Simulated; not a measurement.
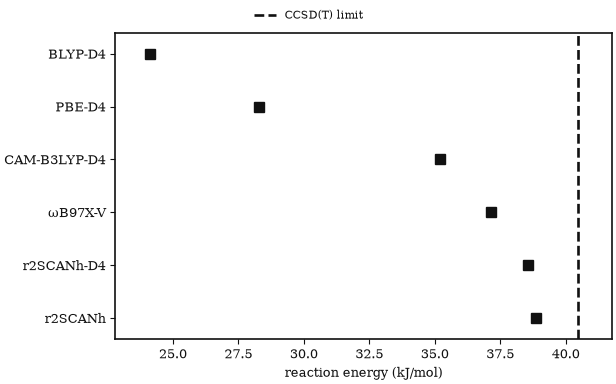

Electronic reaction energy of GeCl₂F₂ ([F][Ge]([F])([Cl])[Cl]) + SnH₂I₂ ([I][SnH2][I]) → GeICl₂F ([F][Ge]([Cl])([Cl])[I]) + SnH₂IF ([F][SnH2][I]) (SMILES in brackets) at several levels (functionals in def2-TZVPP unless a basis is named), isolated molecules at PBE0-D4 triple-zeta geometries, minima by their frequencies, no zero-point or thermal terms. The line is frozen-core CCSD(T) at the basis limit (MP2 extrapolated from triple and quadruple zeta, plus CCSD(T) less MP2 in a smaller set). No dispersion term is added to r2SCANh. Core potentials past Kr.

**Which level comes closest to the line (CCSD(T) limit), and which misses most?**

Closest r2SCANh (38.9 kJ/mol), against 40.5 kJ/mol; farthest BLYP-D4 (24.1 kJ/mol).

**Give the values.**

| level | kJ/mol | less CCSD(T) limit |
| --- | --- | --- |
| BLYP-D4 | 24.1 | −16.4 |
| PBE-D4 | 28.3 | −12.2 |
| CAM-B3LYP-D4 | 35.2 | −5.3 |
| ωB97X-V | 37.1 | −3.3 |
| r2SCANh-D4 | 38.6 | −1.9 |
| r2SCANh | 38.9 | −1.6 |
| CCSD(T) limit | 40.5 | 0.0 |

Note: no scalar relativity up to krypton; outer-core shells are correlated without core-valence functions, which makes the correlated values less sure; spin-orbit coupling is left out, and with Sn and I it can shift these values.
